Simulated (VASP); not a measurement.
Geometry relaxation of CdSe

- system: CdSe (2 atoms in the cell)
- method: Kohn-Sham DFT of a periodic cell, PBE, VASP PAW PBE potentials, recommended, no spin polarisation (VASP 6.6.1)

The structure was built on a prototype by a generator; it need not be a known phase.

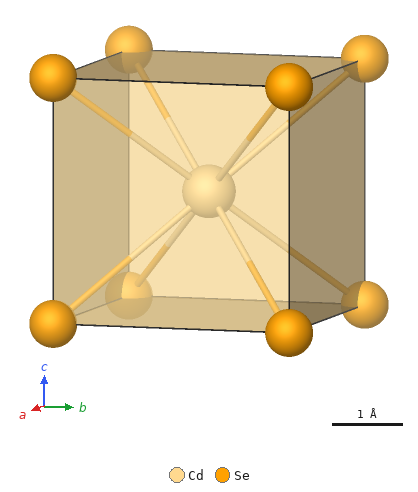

**Figure 1.** The structure as given in the input (polyhedral view of the cell of the calculation, seen slightly off an axis; polyhedra are completed across the faces of the cell).

## INCAR
```
SYSTEM = CdSe
ALGO = Fast
EDIFF = 1E-6
EDIFFG = -0.01
ENCUT = 300
GGA = PE
IBRION = 2
ISIF = 7
ISMEAR = -1
LASPH = .TRUE.
LCHARG = .FALSE.
LREAL = .FALSE.
LWAVE = .FALSE.
NELM = 80
NSW = 60
PREC = Accurate
PSTRESS = 0
SIGMA = 0.05
```

## KPOINTS
```
k-points
0
G
  8 8 8
  0 0 0
```

## POSCAR
```
CdSe
1.0
    3.5568600000      0.0000000000      0.0000000000
    0.0000000000      3.5568600000      0.0000000000
    0.0000000000      0.0000000000      3.5568600000
Cd Se
1 1
Direct
    0.5000000000      0.5000000000      0.5000000000
    0.0000000000      0.0000000000      0.0000000000
```

Command:
```bash
cat potpaw_PBE.64/Cd/POTCAR potpaw_PBE.64/Se/POTCAR > POTCAR
mpirun -np 1 vasp_std > vasp.out
```

## OSZICAR
```
N       E                     dE             d eps       ncg     rms          rms(c)
DAV:   1     0.653337732576E+02    0.65334E+02   -0.67527E+03   958   0.832E+02
DAV:   2    -0.284060695182E+01   -0.68174E+02   -0.65472E+02  1070   0.229E+02
DAV:   3    -0.483103470509E+01   -0.19904E+01   -0.19808E+01  1010   0.382E+01
DAV:   4    -0.483543081646E+01   -0.43961E-02   -0.43957E-02  1055   0.181E+00
DAV:   5    -0.483544667157E+01   -0.15855E-04   -0.15855E-04  1035   0.982E-02    0.512E+00
RMM:   6    -0.431845472465E+01    0.51699E+00   -0.85467E-01   910   0.629E+00    0.453E+00
RMM:   7    -0.431044177595E+01    0.80129E-02   -0.60564E-02   910   0.216E+00    0.217E+00
RMM:   8    -0.430624152766E+01    0.42002E-02   -0.80208E-03   910   0.990E-01    0.480E-01
RMM:   9    -0.430598007099E+01    0.26146E-03   -0.16874E-03   910   0.341E-01    0.899E-02
RMM:  10    -0.430602709766E+01   -0.47027E-04   -0.10887E-04   911   0.761E-02    0.532E-02
RMM:  11    -0.430602729330E+01   -0.19564E-06   -0.36093E-05   910   0.474E-02    0.450E-03
RMM:  12    -0.430602731870E+01   -0.25402E-07   -0.31256E-06   608   0.109E-02
   1 F= -.43060273E+01 E0= -.42990983E+01  d E =-.430603E+01
       N       E                     dE             d eps       ncg     rms          rms(c)
DAV:   1    -0.431037994682E+01   -0.43527E-02   -0.90811E-02  1060   0.377E+00    0.487E-01
RMM:   2    -0.430663610247E+01    0.37438E-02   -0.85159E-03   910   0.105E+00    0.163E-01
RMM:   3    -0.430621678776E+01    0.41931E-03   -0.13328E-03   910   0.309E-01    0.138E-01
RMM:   4    -0.430618029100E+01    0.36497E-04   -0.87965E-05   910   0.752E-02    0.350E-02
RMM:   5    -0.430617450419E+01    0.57868E-05   -0.16280E-05   897   0.356E-02    0.845E-03
RMM:   6    -0.430617432983E+01    0.17436E-06   -0.23083E-06   541   0.181E-02
   2 F= -.43061743E+01 E0= -.42992523E+01  d E =-.147011E-03
```

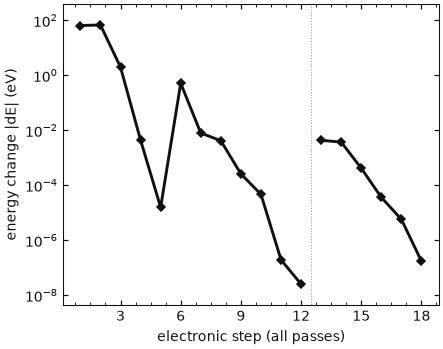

**Figure 2.** Convergence of the self-consistent field: energy change |dE| against the electronic step. Each stretch between dotted lines is the SCF of one geometry step of a relaxation. The 2 ionic steps take 6 to 12 electronic steps each. The density is held fixed in the first few steps, and dE rises again when its update begins.

## Parts of OUTCAR
```
SYSTEM = CdSe
   EDIFF = 1E-6
   EDIFFG = -0.01
   ENCUT = 300
   GGA = PE
   IBRION = 2
   ISIF = 7
   ISMEAR = -1
   LASPH = .TRUE.
   LREAL = .FALSE.
   NELM = 80
   NSW = 60
   PREC = Accurate
   PSTRESS = 0

 ion  position               nearest neighbor table
   1  0.500  0.500  0.500-   2 3.08   2 3.08   2 3.08   2 3.08   2 3.08   2 3.08   2 3.08   2 3.08

   2  0.000  0.000  0.000-   1 3.08   1 3.08   1 3.08   1 3.08   1 3.08   1 3.08   1 3.08   1 3.08

  LATTYP: Found a simple cubic cell.
 ALAT       =     3.5568600000

  Lattice vectors:

 A1 = (   3.5568600000,   0.0000000000,   0.0000000000)
 A2 = (   0.0000000000,   3.5568600000,   0.0000000000)
 A3 = (   0.0000000000,   0.0000000000,   3.5568600000)

Analysis of symmetry for initial positions (statically):
=====================================================================
 Subroutine PRICEL returns:
 Original cell was already a primitive cell.

 Routine SETGRP: Setting up the symmetry group for a
 simple cubic supercell.

 Subroutine GETGRP returns: Found 48 space group operations
 (whereof 48 operations were pure point group operations)
 out of a pool of 48 trial point group operations.

The static configuration has the point symmetry O_h .

Analysis of symmetry for dynamics (positions and initial velocities):
=====================================================================
 Subroutine PRICEL returns:
 Original cell was already a primitive cell.

 Routine SETGRP: Setting up the symmetry group for a
 simple cubic supercell.

 Subroutine GETGRP returns: Found 48 space group operations
 (whereof 48 operations were pure point group operations)
 out of a pool of 48 trial point group operations.

The dynamic configuration has the point symmetry O_h .

 Subroutine INISYM returns: Found 48 space group operations
 (whereof 48 operations are pure point group operations),
 and found     1 'primitive' translations

----------------------------------------------------------------------------------------

                                     Primitive cell

  volume of cell :      44.9987

  direct lattice vectors                    reciprocal lattice vectors
     3.556860000  0.000000000  0.000000000     0.281146854  0.000000000  0.000000000
     0.000000000  3.556860000  0.000000000     0.000000000  0.281146854  0.000000000
     0.000000000  0.000000000  3.556860000     0.000000000  0.000000000  0.281146854

  length of vectors
     3.556860000  3.556860000  3.556860000     0.281146854  0.281146854  0.281146854

  position of ions in fractional coordinates (direct lattice)
     0.500000000  0.500000000  0.500000000
     0.000000000  0.000000000  0.000000000

  ion indices of the primitive-cell ions
   primitive index   ion index
                 1           1
                 2           2

----------------------------------------------------------------------------------------

 KPOINTS: k-points

Automatic generation of k-mesh.
 Grid dimensions read from file:
 generate k-points for:    8    8    8

 Generating k-lattice:

  Cartesian coordinates                     Fractional coordinates (reciprocal lattice)
     0.035143357  0.000000000  0.000000000     0.125000000  0.000000000  0.000000000
     0.000000000  0.035143357  0.000000000     0.000000000  0.125000000  0.000000000
     0.000000000  0.000000000  0.035143357     0.000000000  0.000000000  0.125000000

  Length of vectors
     0.035143357  0.035143357  0.035143357

  Shift w.r.t. Gamma in fractional coordinates (k-lattice)
     0.000000000  0.000000000  0.000000000

 Subroutine IBZKPT returns following result:
 ===========================================

 Found     35 irreducible k-points:

 Following reciprocal coordinates:
            Coordinates               Weight
  0.000000  0.000000  0.000000      1.000000
  0.125000  0.000000  0.000000      6.000000
  0.250000  0.000000  0.000000      6.000000
  0.375000  0.000000  0.000000      6.000000
  0.500000  0.000000  0.000000      3.000000
  0.125000  0.125000  0.000000     12.000000
  0.250000  0.125000  0.000000     24.000000
  0.375000  0.125000  0.000000     24.000000
  0.500000  0.125000  0.000000     12.000000
  0.250000  0.250000  0.000000     12.000000
  0.375000  0.250000  0.000000     24.000000
  0.500000  0.250000  0.000000     12.000000
  0.375000  0.375000  0.000000     12.000000
  0.500000  0.375000  0.000000     12.000000
  0.500000  0.500000  0.000000      3.000000
  0.125000  0.125000  0.125000      8.000000
  0.250000  0.125000  0.125000     24.000000
  0.375000  0.125000  0.125000     24.000000
  0.500000  0.125000  0.125000     12.000000
  0.250000  0.250000  0.125000     24.000000
  0.375000  0.250000  0.125000     48.000000
  0.500000  0.250000  0.125000     24.000000
  0.375000  0.375000  0.125000     24.000000
  0.500000  0.375000  0.125000     24.000000
 [... further k-points ...]
   k-points           NKPTS =     35   k-points in BZ     NKDIM =     35   number of bands    NBANDS=     13
   number of dos      NEDOS =    301   number of ions     NIONS =      2
   total plane-waves  NPLWV =   8000
   dimension x,y,z NGX =    20 NGY =   20 NGZ =   20
   dimension x,y,z NGXF=    40 NGYF=   40 NGZF=   40
   ions per type =               1   1
   NGX,Y,Z   is equivalent  to a cutoff of   9.35,  9.35,  9.35 a.u.
   NGXF,Y,Z  is equivalent  to a cutoff of  18.70, 18.70, 18.70 a.u.
 SYSTEM =  CdSe
   PREC   = accura    normal or accurate (medium, high low for compatibility)
   ISTART =      0    job   : 0-new  1-cont  2-samecut
   ICHARG =      2    charge: 1-file 2-atom 10-const
   ISPIN  =      1    spin polarized calculation?
   LNONCOLLINEAR =      F non collinear calculations
   LSORBIT =      F    spin-orbit coupling
   LASPH  =      T    aspherical Exc in radial PAW
   ENCUT  =  300.0 eV  22.05 Ry    4.70 a.u.   5.02  5.02  5.02*2*pi/ulx,y,z
   NELM   =     80;   NELMIN=  2; NELMDL= -5     # of ELM steps
   EDIFF  = 0.1E-05   stopping-criterion for ELM
   LREAL  =      F    real-space projection
   EDIFFG = -.1E-01   stopping-criterion for IOM
   NSW    =     60    number of steps for IOM
   IBRION =      2    ionic relax: 0-MD 1-quasi-New 2-CG
   NFREE  =      1    steps in history (QN), initial steepest desc. (CG)
   ISIF   =      7    stress and relaxation
   ISYM   =      2    0-nonsym 1-usesym 2-fastsym
   POTIM  = 0.5000    time-step for ionic-motion
   TEBEG  =    0.0;   TEEND  =   0.0 temperature during run
   PSTRESS=    0.0 pullay stress
   NELECT =      18.0000    total number of electrons
   NUPDOWN=      -1.0000    fix difference up-down
   EMIN   =  10.00;   EMAX   =-10.00  energy-range for DOS
   EFERMI =   0.00;   METHOD = LEGACY
   ISMEAR =    -1;   SIGMA  =   0.05  broadening in eV -4-tet -1-fermi 0-gaus
   EFERMI_NEDOS =   21; number of points for ismear=-14 and -15
   IALGO  =     68    algorithm
   IMIX   =      4    mixing-type and parameters
     AMIX     =   0.40;   BMIX     =  1.00
     AMIX_MAG =   1.60;   BMIX_MAG =  1.00
  volume/ion in A,a.u.               =      22.50       151.83
  Fermi-wavevector in a.u.,A,eV,Ry     =   1.206236  2.279455 19.796543  1.455005
  Thomas-Fermi vector in A             =   2.341909
   LORBIT       =      0    0 simple, 1 ext, 2 COOP (PROOUT), +10 PAW based schemes
   GGA     = PE    functional components
   LHFCALC =     F    Hartree Fock is set to
   AEXX    =    0.0000 exact exchange contribution
   IVDW    =     0    specifies the selected vdW correction
   LEPSILON=     F    determine dielectric tensor
   LRPA    =     F    only Hartree local field effects (RPA)
 conjugate gradient relaxation of ions
 non-spin polarized calculation
 RMM-DIIS sequential band-by-band and
  energy-cutoff  :      300.00
  volume of cell :       45.00
 maximum number of plane-waves:       552
   NGX = 11   NGY = 11   NGZ = 11

--------------------------------------- Ionic step        1  -------------------------------------------

 number of electron      17.9999995 magnetization

 Free energy of the ion-electron system (eV)
  ---------------------------------------------------
  ext. energy  EPLUGINS =         0.00000000
  ---------------------------------------------------
  free energy    TOTEN  =        -4.30602732 eV

  energy without entropy =       -4.29216925  energy(sigma->0) =       -4.29909829

------------------------ aborting loop because EDIFF is reached ----------------------------------------

  FORCE on cell =-STRESS in cart. coord.  units (eV):
  Direction    XX          YY          ZZ          XY          YZ          ZX
  --------------------------------------------------------------------------------------
  -------------------------------------------------------------------------------------
  Total        0.0713564      0.0713564      0.0713564     -0.0000000     -0.0000000      0.0000000
  in kB        2.5406408      2.5406408      2.5406408     -0.0000000     -0.0000000      0.0000000
  external PRESSURE =       2.5406408 kB  Pullay stress =       0.0000000 kB

 VOLUME and BASIS-vectors are now :
 -----------------------------------------------------------------------------
  energy-cutoff  :      300.00
  volume of cell :       45.00
      direct lattice vectors                 reciprocal lattice vectors
     3.556860000  0.000000000  0.000000000     0.281146854  0.000000000  0.000000000
     0.000000000  3.556860000  0.000000000     0.000000000  0.281146854  0.000000000
     0.000000000  0.000000000  3.556860000     0.000000000  0.000000000  0.281146854

 POSITION                                       TOTAL-FORCE (eV/Angst)
 -----------------------------------------------------------------------------------
      1.77843      1.77843      1.77843         0.000000      0.000000      0.000000
      0.00000      0.00000      0.00000         0.000000      0.000000      0.000000
 -----------------------------------------------------------------------------------
    total drift:                               -0.000000      0.000000     -0.000000

  FREE ENERGIE OF THE ION-ELECTRON SYSTEM (eV)
  ---------------------------------------------------
  free  energy   TOTEN  =        -4.3060273187 eV

  energy  without entropy=       -4.2921692532  energy(sigma->0) =       -4.29909829

--------------------------------------- Ionic step        2  -------------------------------------------

 number of electron      17.9999983 magnetization

 Free energy of the ion-electron system (eV)
  ---------------------------------------------------
  ext. energy  EPLUGINS =         0.00000000
  ---------------------------------------------------
  free energy    TOTEN  =        -4.30617433 eV

  energy without entropy =       -4.29233024  energy(sigma->0) =       -4.29925229

 E-fermi :   3.2075     XC(G=0): -10.3838     alpha+bet : -7.9992

 val. band max:        3.1538000189   @ k =   0.1250   0.0000   0.0000
 cond. band min:       3.2165921590   @ k =   0.5000   0.3750   0.2500
 fundamental gap:      0.0627921401
 Fermi energy:         3.2074707691

 k-point     1 :       0.0000    0.0000    0.0000
  band No.  band energies     occupation
      1     -10.3313      2.00000
      2      -5.4800      2.00000
      3      -5.4800      2.00000
      4      -5.0682      2.00000
      5      -5.0682      2.00000
      6      -5.0682      2.00000
      7       1.6055      2.00000
      8       2.0744      2.00000
      9       2.0744      2.00000
     10       2.0744      2.00000
     11       9.3587      0.00000
     12       9.3587      0.00000
     13      13.7433      0.00000

 k-point     2 :       0.1250    0.0000    0.0000
  band No.  band energies     occupation
      1     -10.2278      2.00000
      2      -5.4735      2.00000
      3      -5.4437      2.00000
      4      -5.0988      2.00000
      5      -5.0988      2.00000
      6      -5.0658      2.00000
      7       0.2520      2.00000
      8       2.2227      2.00000
      9       2.2227      2.00000
     10       3.1538      1.49049
     11       9.4548      0.00000
     12       9.8495      0.00000
     13      12.9805      0.00000

 k-point     3 :       0.2500    0.0000    0.0000
  band No.  band energies     occupation
      1      -9.9526      2.00000
      2      -5.4576      2.00000
      3      -5.3693      2.00000
      4      -5.1706      2.00000
      5      -5.1706      2.00000
      6      -5.0599      2.00000
      7      -1.2381      2.00000
      8       2.6114      1.99999
      9       2.6114      1.99999
     10       4.1556      0.00000
     11       9.6531      0.00000
     12       9.7255      0.00000
     13      11.5214      0.00000

 k-point     4 :       0.3750    0.0000    0.0000
  band No.  band energies     occupation
      1      -9.6293      2.00000
      2      -5.4416      2.00000
      3      -5.3327      2.00000
      4      -5.2396      2.00000
      5      -5.2396      2.00000
      6      -5.0540      2.00000
      7      -2.3006      2.00000
      8       3.0622      1.89627
      9       3.0622      1.89627
     10       5.1347      0.00000
     11       8.1619      0.00000
     12      10.0862      0.00000
     13      10.2962      0.00000

 k-point     5 :       0.5000    0.0000    0.0000
  band No.  band energies     occupation
      1      -9.4754      2.00000
      2      -5.4350      2.00000
      3      -5.3403      2.00000
      4      -5.2675      2.00000
      5      -5.2675      2.00000
      6      -5.0516      2.00000
      7      -2.6791      2.00000
      8       3.2763      0.40332
      9       3.2763      0.40332
     10       5.9261      0.00000
     11       7.0976      0.00000
     12       9.8121      0.00000
     13       9.8121      0.00000

 [... the levels of 18 k-points are left out ...]

 k-point    24 :       0.5000    0.3750    0.1250
  band No.  band energies     occupation
      1      -9.0593      2.00000
      2      -5.2865      2.00000
      3      -5.2775      2.00000
      4      -5.2295      2.00000
      5      -4.9747      2.00000
      6      -4.9689      2.00000
      7      -1.3141      2.00000
      8      -0.4360      2.00000
      9       2.7425      1.99982
     10       2.8572      1.99819
     11       8.6717      0.00000
     12       8.9490      0.00000
     13      11.9249      0.00000

 [... further k-points ...]

------------------------ aborting loop because EDIFF is reached ----------------------------------------

  FORCE on cell =-STRESS in cart. coord.  units (eV):
  Direction    XX          YY          ZZ          XY          YZ          ZX
  --------------------------------------------------------------------------------------
  -------------------------------------------------------------------------------------
  Total       -0.0033998     -0.0033998     -0.0033998      0.0000000     -0.0000000      0.0000000
  in kB       -0.1204268     -0.1204268     -0.1204268      0.0000000     -0.0000000      0.0000000
  external PRESSURE =      -0.1204268 kB  Pullay stress =       0.0000000 kB

 VOLUME and BASIS-vectors are now :
 -----------------------------------------------------------------------------
  energy-cutoff  :      300.00
  volume of cell :       45.23
      direct lattice vectors                 reciprocal lattice vectors
     3.562982108  0.000000000  0.000000000     0.280663773  0.000000000  0.000000000
     0.000000000  3.562982108  0.000000000     0.000000000  0.280663773  0.000000000
     0.000000000  0.000000000  3.562982108     0.000000000  0.000000000  0.280663773

 POSITION                                       TOTAL-FORCE (eV/Angst)
 -----------------------------------------------------------------------------------
      1.78149      1.78149      1.78149         0.000000      0.000000      0.000000
      0.00000      0.00000      0.00000         0.000000      0.000000      0.000000
 -----------------------------------------------------------------------------------
    total drift:                               -0.000000      0.000000     -0.000000

  FREE ENERGIE OF THE ION-ELECTRON SYSTEM (eV)
  ---------------------------------------------------
  free  energy   TOTEN  =        -4.3061743298 eV

  energy  without entropy=       -4.2923302424  energy(sigma->0) =       -4.29925229

 reached required accuracy - stopping structural energy minimisation
```

## CONTCAR
```
CdSe
   1.00000000000000
     3.5629821078265884    0.0000000000000000    0.0000000000000000
     0.0000000000000000    3.5629821078265884    0.0000000000000000
     0.0000000000000000    0.0000000000000000    3.5629821078265884
  Cd              Se
     1     1
Direct
     0.5000000000000000    0.5000000000000000    0.5000000000000000
     0.0000000000000000    0.0000000000000000    0.0000000000000000

  0.00000000E+00  0.00000000E+00  0.00000000E+00
  0.00000000E+00  0.00000000E+00  0.00000000E+00
```

## Trajectory as extended XYZ (Å, eV, eV/Å), 2 frames, from step=0 to step=1
```
2
Lattice="3.5569 0.0000 0.0000 0.0000 3.5569 0.0000 0.0000 0.0000 3.5569" Properties=species:S:1:pos:R:3:forces:R:3 step=0 energy=-4.30603
Cd    1.7784    1.7784    1.7784    0.0000   0.0000   0.0000
Se    0.0000    0.0000    0.0000    0.0000   0.0000   0.0000
2
Lattice="3.5630 0.0000 0.0000 0.0000 3.5630 0.0000 0.0000 0.0000 3.5630" Properties=species:S:1:pos:R:3:forces:R:3 step=1 energy=-4.30617
Cd    1.7815    1.7815    1.7815    0.0000   0.0000   0.0000
Se    0.0000    0.0000    0.0000    0.0000   0.0000   0.0000
```

## Key numbers

```csv
quantity,value
outcome,converged
space group (tolerance 0.01 Å),Pm-3m (221)
electrons treated,18
free energy,−4.3062 eV
Fermi energy,3.207 eV
gap on the k-point mesh,none (metallic)
pressure,−0.01 GPa
final volume,45.23 Å³
largest force (length of the vector) at the end,under 0.001 eV/Å
final cell,"a = 3.563 Å, b = 3.563 Å, c = 3.563 Å, α = 90.00°, β = 90.00°, γ = 90.00°"
hardware,"1 thread of Intel Xeon (Sapphire Rapids), 64 GiB of memory available, shared host"
wall time,7.6 s
peak memory,0.13 GiB
```

## Notes

Settings chosen away from the usual ones: ISIF set to 7; ENCUT set to 300. The settings depart from the standard set-up of this series, which can bear on the numbers.
